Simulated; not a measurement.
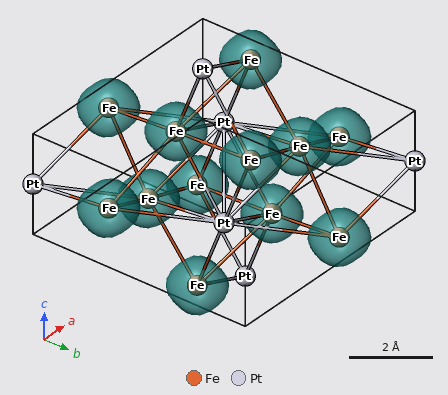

Figure 1: Fe4Pt. Isosurfaces of the magnetisation density (up minus down) at +0.4 (teal) and −0.4 e/Å³ (pink), seen at an oblique angle. Sticks mark near contacts.

Space group I4/m; a structure generated by program, which may or may not match a known phase; spin-polarised.

The calculation used an electronic-structure code, DFT PBE, scalar-relativistic, plane waves, PAW.

The density is the valence pseudo-density of a PAW calculation; it isn't the true density close to the nuclei.

```yaml
crystal:
  lattice:
    - [6.60871, 0.00000, 0.00000]
    - [0.00000, -6.60871, 0.00000]
    - [0.00000, 0.00000, -2.91073]
  atoms:
    - { symbol: Fe, position: [0.39316, 0.81187, 0.50000] }
    - { symbol: Fe, position: [0.89316, 0.31187, 0.00000] }
    - { symbol: Fe, position: [0.10684, 0.68813, 0.00000] }
    - { symbol: Fe, position: [0.60684, 0.18813, 0.50000] }
    - { symbol: Fe, position: [0.18813, 0.39316, 0.50000] }
    - { symbol: Fe, position: [0.68813, 0.89316, 0.00000] }
    - { symbol: Fe, position: [0.81187, 0.60684, 0.50000] }
    - { symbol: Fe, position: [0.31187, 0.10684, 0.00000] }
    - { symbol: Pt, position: [0.00000, 0.00000, 0.50000] }
    - { symbol: Pt, position: [0.50000, 0.50000, 0.00000] }
```

Which atoms carry the moments, and with what signs?

The largest spin moments sit on Fe: +2.7 μB (×8) in one cell of 10 atoms, with smaller moments on other sites: Pt (up to +0.51 μB): parallel moments (a ferromagnetic arrangement) in this solution. The cell of the calculation (5 atoms) carries 11.2 μB of net spin moment. Only one sign reaches the isovalue.

Timing: the PBE cell relaxation behind this (5 atoms in its input) took 2 min of wall time on 4 threads of Arm Neoverse V2, with a peak memory of 2 GiB. The command was `dft run input.yaml --threads 4 --pin off --max-ram 8192MiB --backend cpu --events-out ev --progress --plain --runs-dir out`. The host was shared with other jobs. The program was a development build.
